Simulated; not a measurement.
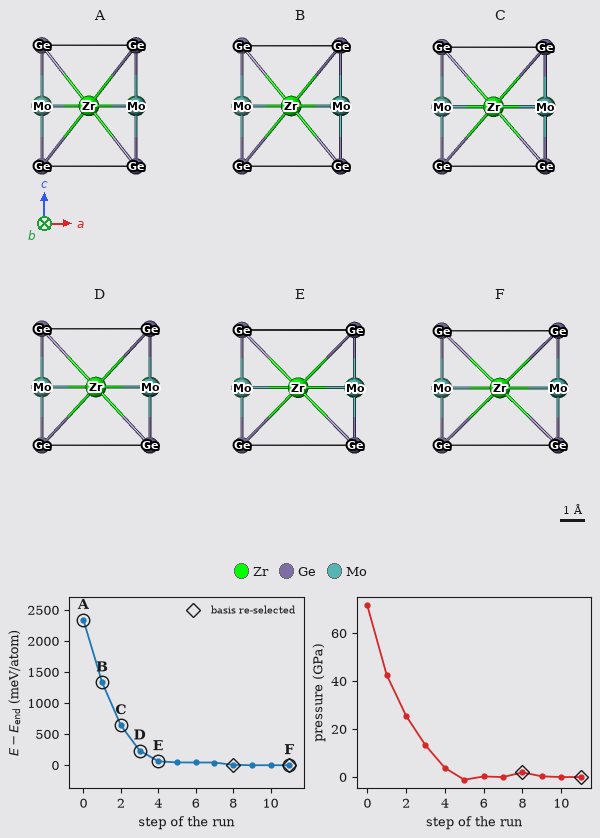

Frames of a relaxation of a crystal of Zr₃GeMo (a generated structure, set up in P6/mmm) (coarse preliminary run), marked on the history of the run. A ball-and-stick model of the cell of the calculation, seen along the b axis.

Level of theory: DFT PBE, scalar-relativistic, plane waves, PAW.

Input
```yaml
crystal:
  lattice:
    - [4.62866746, 0.0, 0.0]
    - [-2.31433373, 4.00854361, 0.0]
    - [0.0, 0.0, 5.15094996]
  atoms:
    - { symbol: Zr, position: [0.5, 0.0, 0.5] }
    - { symbol: Zr, position: [0.0, 0.5, 0.5] }
    - { symbol: Zr, position: [0.5, 0.5, 0.5] }
    - { symbol: Ge, position: [0.0, 0.0, 0.0] }
    - { symbol: Mo, position: [0.0, 0.0, 0.5] }
basis:
  ecutwfc: 420
kpoints:
  mp_grid: { grid: [6, 6, 4] }
hamiltonian:
  xc: pbe
scf:
  occupations: { method: gaussian, width: 0.1 }
  lower_state_search: "off"
output:
  forces: true
  stress: true
  eigenvalues: true
relax:
  adjacent_minimum: "off"
  f_tol: 0.04
  max_steps: 70
  cell: { stress_tol: 0.4 }
```

Command:
```bash
dft run input.yaml --threads 1 --pin off --max-ram 2560MiB --backend cpu --events-out ev --progress --plain --runs-dir out
```

### Describe the path.

No atom moves by more than 0.005 Å relative to the cell. Cell: a = b 4.629 → 5.720 Å (+23.6 %), c 5.151 → 4.884 Å (−5.2 %). Volume +44.8 %. Near-neighbour distances that change, for instance: Zr1–Zr2 2.314 → 2.860 Å, Zr1–Mo5 2.314 → 2.860 Å, Zr1–Ge4 3.463 → 3.761 Å, Ge4–Mo5 2.575 → 2.442 Å. The space group stays P6/mmm (No. 191). After 9 accepted moves (11 points after the start) the energy has fallen by 2340 meV per atom. All forces vanish by symmetry, so only the cell relaxes. The pressure goes from 71.59 to 0.01 GPa. The SCF was repeated twice at an unchanged geometry on a basis and grid sized afresh for the cell, which shifted the energy by 38.5 meV per atom at most. Cost: 2.3 min on 1 thread of Intel(R) Xeon(R) Processor @ 2.50GHz (Skylake/Cascade Lake), with other jobs on the host, peak memory 0.49 GiB. Energy changes below include the shifts from bases selected anew. From step 0 to 1: volume +9.8 %, energy −1007 meV per atom. From step 1 to 2: volume +8.4 %, energy −691 meV per atom. From step 2 to 3: volume +6.9 %, energy −406 meV per atom. From step 3 to 4: volume +7.5 %, energy −173 meV per atom. From step 4 to 11: volume +5.8 %, energy −63.8 meV per atom.

| step | E − E(0), meV/atom | pressure, GPa | volume, Å³/atom | note |
| --- | --- | --- | --- | --- |
| 0 | 0.00 | 71.59 | 19.114 |  |
| 1 | -1006.72 | 42.60 | 20.990 |  |
| 2 | -1697.24 | 25.55 | 22.753 |  |
| 3 | -2103.30 | 13.25 | 24.325 |  |
| 4 | -2276.14 | 3.83 | 26.149 |  |
| 5 | -2294.71 | -1.12 | 27.341 |  |
| 6 | -2295.86 | 0.25 | 26.919 |  |
| 7 | -2296.06 | 0.00 | 27.023 |  |
| 8 | -2334.51 | 1.95 | 27.023 | same geometry, new basis |
| 9 | -2339.78 | 0.31 | 27.571 |  |
| 10 | -2339.90 | 0.01 | 27.677 |  |
| 11 | -2339.99 | 0.01 | 27.677 | same geometry, new basis |
